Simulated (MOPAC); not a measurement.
# CH$_{8}$N$_{2}$O$_{2}$Si: energy and gradient calculation

CH$_{8}$N$_{2}$O$_{2}$Si, computed with MNDO, closed shell (MOPAC 23.2.5).

The geometry: force field.

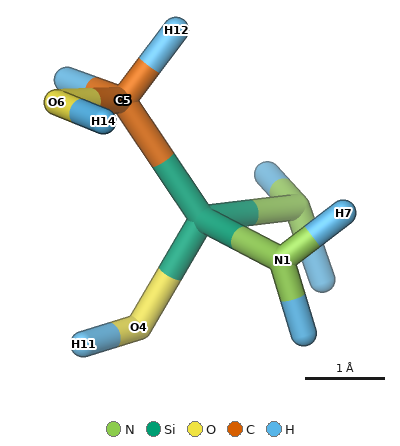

**Figure 1.** The structure as given in the input (stick view, seen at a tilt; atoms are numbered from 1 in the order of the input). Bond lengths as drawn: C–H 1.11 to 1.12 Å, C–O 1.44 Å, C–Si 1.85 Å, H–N 0.98 to 1.07 Å, H–O 0.99 to 1.01 Å, N–Si 1.64 to 1.69 Å and O–Si 1.67 Å.

### Summary

| quantity | value |
| --- | --- |
| outcome | converged |
| total energy | −51.105131 hartree |
| dispersion energy | 0.000000 hartree |
| heat of formation | −139.07 kcal/mol |
| basis functions | 32 |
| largest force | 6.739 eV/Å |
| HOMO | −10.67 eV |
| LUMO | 1.41 eV |
| dipole moment | 0.79 D |
| hardware | 1 thread of Arm Neoverse N1, 60 GiB of memory available, shared host |
| peak memory | 0.071 GiB |

MOPAC's energies along a path are heats of formation.

### Input (ch8n2o2si.mop)
```
MNDO 1SCF BONDS DISP GRADIENTS AUX(PRECISION=6) THREADS=1
CH8N2O2Si

N -0.305000 1 -1.554600 1 -0.550500 1
Si 0.297600 1 -0.026300 1 -0.139800 1
N 1.583000 1 -0.592700 1 0.707100 1
O 1.005000 1 0.545100 1 -1.546000 1
C -0.909900 1 1.067200 1 0.735100 1
O -2.180900 1 1.319600 1 0.113100 1
H -0.283300 1 -2.088800 1 0.276500 1
H 0.325900 1 -1.936800 1 -1.220400 1
H 2.120000 1 0.213800 1 1.162600 1
H 2.273000 1 -0.984900 1 0.072000 1
H 0.260900 1 0.824900 1 -2.171600 1
H -1.110800 1 0.664500 1 1.758300 1
H -0.510100 1 2.084800 1 0.902000 1
H -2.578200 1 0.435000 1 -0.069800 1
```

Run as:
```bash
mopac ch8n2o2si.mop
```

### Output
```
MOPAC v23.2.5
MNDO CALCULATION RESULTS

 *  MNDO       - The MNDO Hamiltonian to be used
 *  1SCF       - DO 1 SCF AND THEN STOP
 *  THREADS=1  - MULTI-THREADING NOT USED
 *  AUX        - OUTPUT AUXILIARY INFORMATION
 *  GRADIENTS  - ALL GRADIENTS TO BE PRINTED
 *  DISP       - PRINT DISPERSION AND HYDROGEN BOND ENERGIES
 *  BONDS      - FINAL BOND-ORDER MATRIX TO BE PRINTED
MNDO 1SCF BONDS DISP GRADIENTS AUX(PRECISION=6) THREADS=1
 CH8N2O2Si

   ATOM   CHEMICAL          X               Y               Z
  NUMBER   SYMBOL      (ANGSTROMS)     (ANGSTROMS)     (ANGSTROMS)

     1       N         -0.30500000  *  -1.55460000  *  -0.55050000  *
     2      Si          0.29760000  *  -0.02630000  *  -0.13980000  *
     3       N          1.58300000  *  -0.59270000  *   0.70710000  *
     4       O          1.00500000  *   0.54510000  *  -1.54600000  *
     5       C         -0.90990000  *   1.06720000  *   0.73510000  *
     6       O         -2.18090000  *   1.31960000  *   0.11310000  *
     7       H         -0.28330000  *  -2.08880000  *   0.27650000  *
     8       H          0.32590000  *  -1.93680000  *  -1.22040000  *
     9       H          2.12000000  *   0.21380000  *   1.16260000  *
    10       H          2.27300000  *  -0.98490000  *   0.07200000  *
    11       H          0.26090000  *   0.82490000  *  -2.17160000  *
    12       H         -1.11080000  *   0.66450000  *   1.75830000  *
    13       H         -0.51010000  *   2.08480000  *   0.90200000  *
    14       H         -2.57820000  *   0.43500000  *  -0.06980000  *

          CARTESIAN COORDINATES

    NO.       ATOM           X           Y           Z

     1         N         -0.3050     -1.5546     -0.5505
     2        Si          0.2976     -0.0263     -0.1398
     3         N          1.5830     -0.5927      0.7071
     4         O          1.0050      0.5451     -1.5460
     5         C         -0.9099      1.0672      0.7351
     6         O         -2.1809      1.3196      0.1131
     7         H         -0.2833     -2.0888      0.2765
     8         H          0.3259     -1.9368     -1.2204
     9         H          2.1200      0.2138      1.1626
    10         H          2.2730     -0.9849      0.0720
    11         H          0.2609      0.8249     -2.1716
    12         H         -1.1108      0.6645      1.7583
    13         H         -0.5101      2.0848      0.9020
    14         H         -2.5782      0.4350     -0.0698

           Empirical Formula: C H8 N2 O2 Si  =    14 atoms

      MOLECULAR POINT GROUP   :   C1

      RHF CALCULATION, NO. OF DOUBLY OCCUPIED LEVELS = 19

 -------------------------------------------------------------------------------
 MNDO 1SCF BONDS DISP GRADIENTS AUX(PRECISION=6) THREADS=1
 CH8N2O2Si

     1SCF WAS SPECIFIED, SO BFGS WAS NOT USED
     SCF FIELD WAS ACHIEVED

                              MNDO CALCULATION

          FINAL HEAT OF FORMATION =       -139.06662 KCAL/MOL =    -581.85474 KJ/MOL

          TOTAL ENERGY            =     -32068.95395 KCAL/MOL = ELECTRONIC ENERGY + CORE-CORE REPULSION
          ENERGY OF ATOMS         =      31929.88733 KCAL/MOL
                              SUM =       -139.06662 KCAL/MOL
          DISPERSION ENERGY       =          0.00000 KCAL/MOL
                              SUM =       -139.06662 KCAL/MOL = FINAL HEAT OF FORMATION

          TOTAL ENERGY            =      -1390.64146 EV
          ELECTRONIC ENERGY       =      -4800.21669 EV
          CORE-CORE REPULSION     =       3409.57523 EV
          COSMO AREA              =        133.34 SQUARE ANGSTROMS
          COSMO VOLUME            =        124.72 CUBIC ANGSTROMS

          GRADIENT NORM           =        257.48060          =       68.81458 PER ATOM
          IONIZATION POTENTIAL    =         10.672179 EV
          HOMO LUMO ENERGIES (EV) =        -10.672  1.410
          NO. OF FILLED LEVELS    =         19
          MOLECULAR WEIGHT        =        108.1719         POINT GROUP:  C1

          MOLECULAR DIMENSIONS (Angstroms)

            Atom       Atom       Distance
            H    14    H    10     5.05671
            H    12    H    11     4.00052
            H     7    H    13     3.99540

          SCF CALCULATIONS        =          1

          WALL-CLOCK TIME         =      0.020 SECONDS
          COMPUTATION TIME        =      0.016 SECONDS

          LARGEST ATOMIC GRADIENTS

          Atom     Label                     Cartesian Gradients           Cartesian Coordinates       |Gradient|
                                           X          Y          Z        X          Y          Z

             3       N                -131.384    -54.160    -62.875    1.58300   -0.59270    0.70710    155.397
             4       O                  87.103    -38.023     52.782    1.00500    0.54510   -1.54600    108.713
            11       H                 -72.135     17.068    -37.762    0.26090    0.82490   -2.17160     83.191
             2      Si                  54.102    -56.023     26.586    0.29760   -0.02630   -0.13980     82.294
             6       O                 -29.009     65.159     -4.695   -2.18090    1.31960    0.11310     71.479
             9       H                  26.914     52.528     12.807    2.12000    0.21380    1.16260     60.395
             5       C                  41.663     -9.151     19.358   -0.90990    1.06720    0.73510     46.843
            14       H                  -8.759    -45.380     -5.982   -2.57820    0.43500   -0.06980     46.603
             1       N                  24.209     14.027     21.412   -0.30500   -1.55460   -0.55050     35.232
             7       H                  10.068     29.274     -3.890   -0.28330   -2.08880    0.27650     31.200

       FINAL  POINT  AND  DERIVATIVES

   PARAMETER     ATOM    TYPE            VALUE        GRADIENT
      1          1  N    CARTESIAN X    -0.305000     24.208663  KCAL/ANGSTROM
      2          1  N    CARTESIAN Y    -1.554600     14.026577  KCAL/ANGSTROM
      3          1  N    CARTESIAN Z    -0.550500     21.412219  KCAL/ANGSTROM
      4          2 Si    CARTESIAN X     0.297600     54.101982  KCAL/ANGSTROM
      5          2 Si    CARTESIAN Y    -0.026300    -56.022856  KCAL/ANGSTROM
      6          2 Si    CARTESIAN Z    -0.139800     26.585637  KCAL/ANGSTROM
      7          3  N    CARTESIAN X     1.583000   -131.383903  KCAL/ANGSTROM
      8          3  N    CARTESIAN Y    -0.592700    -54.160255  KCAL/ANGSTROM
      9          3  N    CARTESIAN Z     0.707100    -62.874966  KCAL/ANGSTROM
     10          4  O    CARTESIAN X     1.005000     87.102850  KCAL/ANGSTROM
     11          4  O    CARTESIAN Y     0.545100    -38.022532  KCAL/ANGSTROM
     12          4  O    CARTESIAN Z    -1.546000     52.781946  KCAL/ANGSTROM
     13          5  C    CARTESIAN X    -0.909900     41.663140  KCAL/ANGSTROM
     14          5  C    CARTESIAN Y     1.067200     -9.150634  KCAL/ANGSTROM
     15          5  C    CARTESIAN Z     0.735100     19.358418  KCAL/ANGSTROM
     16          6  O    CARTESIAN X    -2.180900    -29.009253  KCAL/ANGSTROM
     17          6  O    CARTESIAN Y     1.319600     65.158580  KCAL/ANGSTROM
     18          6  O    CARTESIAN Z     0.113100     -4.694896  KCAL/ANGSTROM
     19          7  H    CARTESIAN X    -0.283300     10.068299  KCAL/ANGSTROM
     20          7  H    CARTESIAN Y    -2.088800     29.273544  KCAL/ANGSTROM
     21          7  H    CARTESIAN Z     0.276500     -3.889645  KCAL/ANGSTROM
     22          8  H    CARTESIAN X     0.325900      9.883430  KCAL/ANGSTROM
     23          8  H    CARTESIAN Y    -1.936800     22.981824  KCAL/ANGSTROM
     24          8  H    CARTESIAN Z    -1.220400      5.421848  KCAL/ANGSTROM
     25          9  H    CARTESIAN X     2.120000     26.913587  KCAL/ANGSTROM
     26          9  H    CARTESIAN Y     0.213800     52.527987  KCAL/ANGSTROM
     27          9  H    CARTESIAN Z     1.162600     12.806929  KCAL/ANGSTROM
     28         10  H    CARTESIAN X     2.273000      2.833115  KCAL/ANGSTROM
     29         10  H    CARTESIAN Y    -0.984900      5.241956  KCAL/ANGSTROM
     30         10  H    CARTESIAN Z     0.072000    -19.753598  KCAL/ANGSTROM
     31         11  H    CARTESIAN X     0.260900    -72.135217  KCAL/ANGSTROM
     32         11  H    CARTESIAN Y     0.824900     17.067598  KCAL/ANGSTROM
     33         11  H    CARTESIAN Z    -2.171600    -37.761584  KCAL/ANGSTROM
     34         12  H    CARTESIAN X    -1.110800     -3.753564  KCAL/ANGSTROM
     35         12  H    CARTESIAN Y     0.664500      3.397935  KCAL/ANGSTROM
     36         12  H    CARTESIAN Z     1.758300     -2.143666  KCAL/ANGSTROM
     37         13  H    CARTESIAN X    -0.510100    -11.734447  KCAL/ANGSTROM
     38         13  H    CARTESIAN Y     2.084800     -6.939838  KCAL/ANGSTROM
     39         13  H    CARTESIAN Z     0.902000     -1.266911  KCAL/ANGSTROM
     40         14  H    CARTESIAN X    -2.578200     -8.758683  KCAL/ANGSTROM
     41         14  H    CARTESIAN Y     0.435000    -45.379886  KCAL/ANGSTROM
     42         14  H    CARTESIAN Z    -0.069800     -5.981730  KCAL/ANGSTROM

   ATOM   CHEMICAL          X               Y               Z
  NUMBER   SYMBOL      (ANGSTROMS)     (ANGSTROMS)     (ANGSTROMS)

     1       N         -0.30500000  *  -1.55460000  *  -0.55050000  *
     2      Si          0.29760000  *  -0.02630000  *  -0.13980000  *
     3       N          1.58300000  *  -0.59270000  *   0.70710000  *
     4       O          1.00500000  *   0.54510000  *  -1.54600000  *
     5       C         -0.90990000  *   1.06720000  *   0.73510000  *
     6       O         -2.18090000  *   1.31960000  *   0.11310000  *
     7       H         -0.28330000  *  -2.08880000  *   0.27650000  *
     8       H          0.32590000  *  -1.93680000  *  -1.22040000  *
     9       H          2.12000000  *   0.21380000  *   1.16260000  *
    10       H          2.27300000  *  -0.98490000  *   0.07200000  *
    11       H          0.26090000  *   0.82490000  *  -2.17160000  *
    12       H         -1.11080000  *   0.66450000  *   1.75830000  *
    13       H         -0.51010000  *   2.08480000  *   0.90200000  *
    14       H         -2.57820000  *   0.43500000  *  -0.06980000  *

                             CARTESIAN COORDINATES

   1    N       -0.305000000    -1.554600000    -0.550500000
   2   Si        0.297600000    -0.026300000    -0.139800000
   3    N        1.583000000    -0.592700000     0.707100000
   4    O        1.005000000     0.545100000    -1.546000000
   5    C       -0.909900000     1.067200000     0.735100000
   6    O       -2.180900000     1.319600000     0.113100000
   7    H       -0.283300000    -2.088800000     0.276500000
   8    H        0.325900000    -1.936800000    -1.220400000
   9    H        2.120000000     0.213800000     1.162600000
  10    H        2.273000000    -0.984900000     0.072000000
  11    H        0.260900000     0.824900000    -2.171600000
  12    H       -1.110800000     0.664500000     1.758300000
  13    H       -0.510100000     2.084800000     0.902000000
  14    H       -2.578200000     0.435000000    -0.069800000

           Empirical Formula: C H8 N2 O2 Si  =    14 atoms

      MOLECULAR POINT GROUP   :   C1

                  EIGENVALUES
 -41.88402 -39.53977 -34.38795 -31.31228 -27.82625 -18.46680 -17.91568 -17.15774
 -16.75645 -16.13817 -15.56975 -15.39939 -14.60088 -13.55341 -13.01272 -12.44303
 -11.17059 -11.11080 -10.67218   1.41039   2.37932   2.70377   3.06079   3.43401
   4.07701   4.53609   4.86907   5.37710   5.45245   5.50097   5.98648   6.34883

              NET ATOMIC CHARGES AND DIPOLE CONTRIBUTIONS

  ATOM NO.   TYPE          CHARGE      No. of ELECS.   s-Pop       p-Pop
    1          N          -0.586257        5.5863     1.61617     3.97009
    2         Si           1.362402        2.6376     0.91286     1.72473
    3          N          -0.586324        5.5863     1.63887     3.94745
    4          O          -0.588504        6.5885     1.83594     4.75256
    5          C          -0.143402        4.1434     1.26344     2.87996
    6          O          -0.303698        6.3037     1.84623     4.45747
    7          H           0.117922        0.8821     0.88208
    8          H           0.112426        0.8876     0.88757
    9          H           0.100559        0.8994     0.89944
   10          H           0.120134        0.8799     0.87987
   11          H           0.188217        0.8118     0.81178
   12          H           0.002909        0.9971     0.99709
   13          H           0.030351        0.9696     0.96965
   14          H           0.173265        0.8267     0.82673
 DIPOLE           X         Y         Z       TOTAL
 POINT-CHG.    -0.333     0.401     0.578     0.778
 HYBRID         0.964    -0.267    -0.123     1.008
 SUM            0.631     0.134     0.455     0.790

          ATOMIC ORBITAL ELECTRON POPULATIONS

     Atom    s        px        py        pz
    1  N   1.61617   1.60591   1.21422   1.14996
    2 Si   0.91286   0.58375   0.60228   0.53871
    3  N   1.63887   1.18881   1.34964   1.40900
    4  O   1.83594   1.48153   1.86966   1.40137
    5  C   1.26344   0.90226   1.00938   0.96832
    6  O   1.84623   1.30805   1.32612   1.82330
    7  H   0.88208
    8  H   0.88757
    9  H   0.89944
   10  H   0.87987
   11  H   0.81178
   12  H   0.99709
   13  H   0.96965
   14  H   0.82673

          BONDING CONTRIBUTION OF EACH M.O.

  1.0434  0.8860  1.2337  1.2960  1.4927  1.9062  1.9142  1.9468  2.0087  1.7227
  1.6360  1.6416  1.4766  0.9675  1.2314  0.4456  0.4824  0.8843  0.4906 -2.0366
 -1.6479 -1.7087 -1.9001 -1.8670 -1.9003 -2.0435 -1.9318 -1.9562 -1.9452 -1.9074
 -1.9507 -1.9109

            (VALENCIES)   BOND ORDERS

     1  N     (2.842)     8  H 0.970     7  H 0.969     2 Si 0.835     3  N 0.021     4  O 0.020     5  C 0.016

     2 Si     (3.439)     5  C 0.861     3  N 0.848     1  N 0.835     4  O 0.825     6  O 0.016

     3  N     (2.848)     9  H 0.972    10  H 0.967     2 Si 0.848     1  N 0.021     4  O 0.017     5  C 0.012

     4  O     (1.842)    11  H 0.950     2 Si 0.825     5  C 0.020     1  N 0.020     3  N 0.017

     5  C     (3.859)     6  O 0.997    13  H 0.974    12  H 0.967     2 Si 0.861     4  O 0.020     1  N 0.016
                          3  N 0.012

     6  O     (1.993)     5  C 0.997    14  H 0.956    12  H 0.018     2 Si 0.016

     7  H     (0.986)     1  N 0.969

     8  H     (0.987)     1  N 0.970

     9  H     (0.990)     3  N 0.972

    10  H     (0.986)     3  N 0.967

    11  H     (0.965)     4  O 0.950

    12  H     (1.000)     5  C 0.967     6  O 0.018

    13  H     (0.999)     5  C 0.974

    14  H     (0.970)     6  O 0.956

 *                    *
 * JOB ENDED NORMALLY *
 *                    *

 TOTAL JOB TIME:             0.04 SECONDS

 == MOPAC DONE ==
```

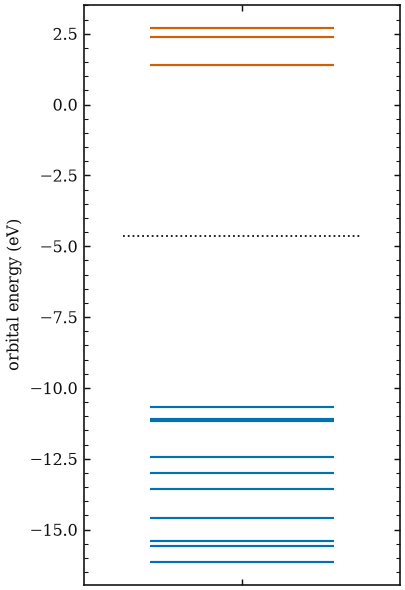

**Figure 2.** Orbital energies near the frontier; the dotted line parts filled from empty levels, and levels within 0.02 eV of each other stand side by side. Highest filled −10.67 eV, lowest empty 1.41 eV, 12.08 eV apart.
